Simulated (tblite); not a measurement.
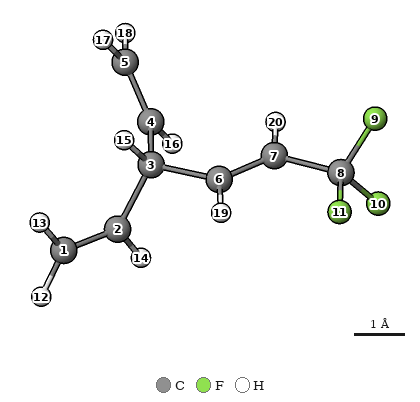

*The input geometry (ball-and-stick view, seen at a tilt; atoms are numbered from 1 in the order of the input).*

Bond lengths as drawn: C–C 1.32 to 1.51 Å, C–F 1.34 to 1.35 Å and C–H 1.08 to 1.10 Å.

# Frequency calculation of C₈H₉F₃

- system: C₈H₉F₃
- method: GFN2-xTB harmonic vibrations, gas phase (tblite 0.8.0)

It belongs to a series of runs on one base structure; here: constitutional isomer.

Log:
```
mode    cm-1     km/mol
  1      16.3      0.00
  2      43.4      0.16
  3      52.2      0.21
  4      70.4      0.50
  5      87.9      0.83
  6     136.9      1.11
  7     226.9      1.59
  8     258.1      0.37
  9     276.2      0.40
 10     329.1      1.88
 11     378.8      7.11
 12     391.2      4.11
 13     432.9      0.27
 14     494.7     10.85
 15     500.0      6.74
 16     554.4      7.53
 17     614.7     18.98
 18     634.3     21.99
 19     714.5      4.34
 20     769.4      0.98
 21     845.9     25.11
 22     884.0      5.64
 23     900.7      8.14
 24     904.2     26.25
 25     961.9      3.05
 26    1003.1     30.04
 27    1021.0     31.07
 28    1026.5    273.84
 29    1030.1    101.24
 30    1033.3    150.62
 31    1048.9     91.95
 32    1114.4     22.84
 33    1157.7     18.64
 34    1192.7    136.43
 35    1209.9      5.24
 36    1229.4     90.51
 37    1246.3     26.16
 38    1280.5      2.51
 39    1293.4      4.03
 40    1300.3      2.79
 41    1410.1      1.68
 42    1415.9      2.01
 43    1702.8     53.80
 44    1714.6     19.73
 45    1720.7      1.61
 46    2925.1     20.46
 47    3060.7      6.08
 48    3062.1     13.84
 49    3068.0     37.39
 50    3101.7     11.61
 51    3102.3     26.21
 52    3107.4      5.32
 53    3129.4     26.73
 54    3130.8     55.42
```

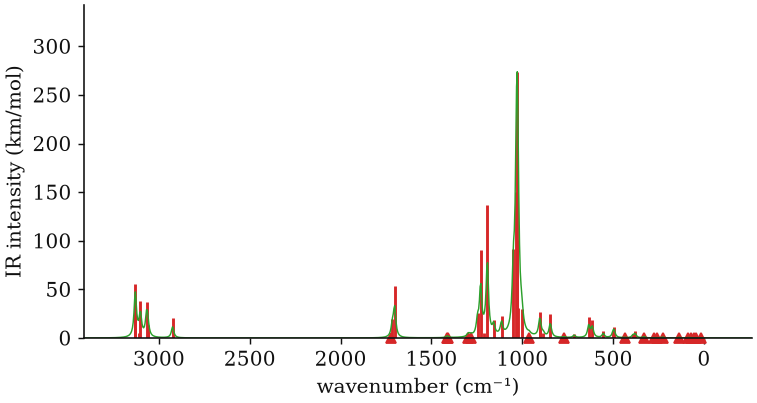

*Harmonic infrared spectrum, unscaled: sticks (degenerate modes added up, dark ones marked on the axis) with a Lorentzian envelope of 16 cm⁻¹ full width, scaled to the tallest stick.*

54 modes from 16 to 3131 cm⁻¹, none imaginary. The strongest line is at 1026 cm⁻¹ (274 km/mol).

This output came from the following input.

Input file:
```
{"job": {"kind": "ir", "xc": "GFN2-xTB", "basis": "xTB"}, "charge": 0, "multiplicity": 1}
C     -2.446747    -1.016890     1.580354
C     -1.451099    -1.053009     0.716941
C     -0.741731     0.168256     0.184742
C     -0.926394     0.239118    -1.304199
C     -1.455712     1.270661    -1.932670
C      0.698917     0.092350     0.597566
C      1.733461     0.141965    -0.226957
C      3.149044     0.043991     0.237265
F      3.879680     1.108902    -0.144586
F      3.774739    -1.033934    -0.276880
F      3.277281    -0.045574     1.568657
H     -2.928173    -1.914812     1.927632
H     -2.825915    -0.089132     1.976362
H     -1.085752    -1.994194     0.329326
H     -1.174815     1.060056     0.652347
H     -0.612769    -0.640182    -1.850789
H     -1.782362     2.151187    -1.404060
H     -1.583705     1.282012    -3.001386
H      0.860589    -0.025068     1.661813
H      1.636313     0.264977    -1.294516
```

The first line tells a small driver script what to run in tblite; the rest is the geometry in Å.

Run as:
```bash
OMP_NUM_THREADS=2 python <driver script> task.json out
```

Key numbers:

```csv
quantity,value
outcome,converged
total energy,−975.1307 eV
zero-point energy,91.9470 kcal/mol
hardware,"2 CPU threads, shared host"
wall time,1.4 s (CPU time 2.9 s)
peak memory,0.19 GiB
```

Hardware: 2 threads of Intel Xeon Platinum 8175M. The machine was shared with other jobs.
